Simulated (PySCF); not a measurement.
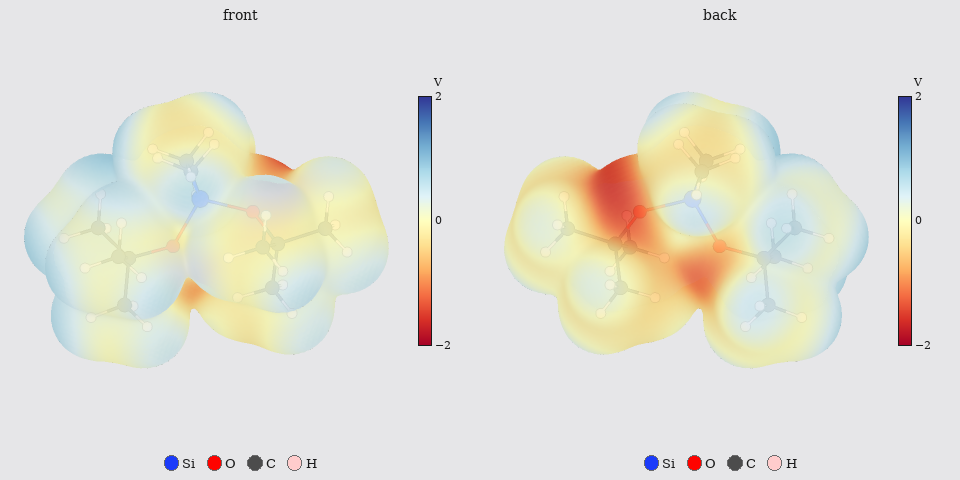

The picture shows: C10H24O2Si (Si(OtBu)2Me2). The electrostatic potential painted on the density surface at 0.002 e/bohr³, seen from the front and from behind; red is negative and blue positive.

Geometry: PBE0-D3(BJ)/def2-SVP.

Computed with PySCF, PBE0/pcSseg-1, SCF density, gas phase, non-relativistic.

```yaml
atoms:
  - { symbol: Si, position_ang: [-0.3920, -0.3354, -1.0728] }
  - { symbol: O, position_ang: [-0.6104, -0.3005, 0.5823] }
  - { symbol: C, position_ang: [-1.7028, -0.0350, 1.4441] }
  - { symbol: C, position_ang: [-2.9923, -0.6368, 0.8896] }
  - { symbol: C, position_ang: [-1.3519, -0.6887, 2.7764] }
  - { symbol: C, position_ang: [-1.8498, 1.4753, 1.6174] }
  - { symbol: H, position_ang: [-3.8293, -0.4739, 1.5848] }
  - { symbol: H, position_ang: [-3.2652, -0.1759, -0.0727] }
  - { symbol: H, position_ang: [-2.8779, -1.7201, 0.7361] }
  - { symbol: H, position_ang: [-1.2152, -1.7714, 2.6391] }
  - { symbol: H, position_ang: [-2.1419, -0.5235, 3.5242] }
  - { symbol: H, position_ang: [-0.4098, -0.2726, 3.1629] }
  - { symbol: H, position_ang: [-2.1029, 1.9586, 0.6624] }
  - { symbol: H, position_ang: [-0.9057, 1.9069, 1.9820] }
  - { symbol: H, position_ang: [-2.6429, 1.7152, 2.3417] }
  - { symbol: O, position_ang: [1.2393, -0.4899, -1.3176] }
  - { symbol: C, position_ang: [2.3744, 0.0458, -0.6510] }
  - { symbol: C, position_ang: [2.6383, -0.7822, 0.6041] }
  - { symbol: C, position_ang: [3.5323, -0.0827, -1.6336] }
  - { symbol: C, position_ang: [2.1481, 1.5114, -0.2861] }
  - { symbol: H, position_ang: [3.5368, -0.4267, 1.1316] }
  - { symbol: H, position_ang: [1.7752, -0.7215, 1.2816] }
  - { symbol: H, position_ang: [2.7888, -1.8373, 0.3307] }
  - { symbol: H, position_ang: [3.6619, -1.1356, -1.9238] }
  - { symbol: H, position_ang: [4.4721, 0.2798, -1.1907] }
  - { symbol: H, position_ang: [3.3243, 0.4992, -2.5441] }
  - { symbol: H, position_ang: [1.3032, 1.6087, 0.4122] }
  - { symbol: H, position_ang: [1.9347, 2.1058, -1.1875] }
  - { symbol: H, position_ang: [3.0412, 1.9340, 0.1981] }
  - { symbol: C, position_ang: [-1.0522, 1.2162, -1.8901] }
  - { symbol: H, position_ang: [-0.7641, 1.2212, -2.9534] }
  - { symbol: H, position_ang: [-0.6475, 2.1271, -1.4250] }
  - { symbol: H, position_ang: [-2.1516, 1.2662, -1.8419] }
  - { symbol: C, position_ang: [-1.1401, -1.8558, -1.8503] }
  - { symbol: H, position_ang: [-0.8162, -2.7575, -1.3087] }
  - { symbol: H, position_ang: [-0.8037, -1.9481, -2.8947] }
  - { symbol: H, position_ang: [-2.2399, -1.8239, -1.8464] }
```

**Which sites attract a positive test charge, and which a negative one?**

A positive charge is drawn to the negative regions and a negative charge to the positive ones. The most negative region (about −1.5 V) lies over O16, the most positive (about +0.8 V) over H7, H8 and H33. O16 is a likely acceptor of a hydrogen bond.

**How polar is the molecule by this calculation?**

Its dipole moment is 1.62 D.

Run time: the PBE0/pcSseg-1 NMR shielding run behind this (37 atoms in its input) needed 66 s of wall time on 2 threads of AMD EPYC 9R45, with a peak memory of 2.8 GiB. The host was shared, so the time is rough.
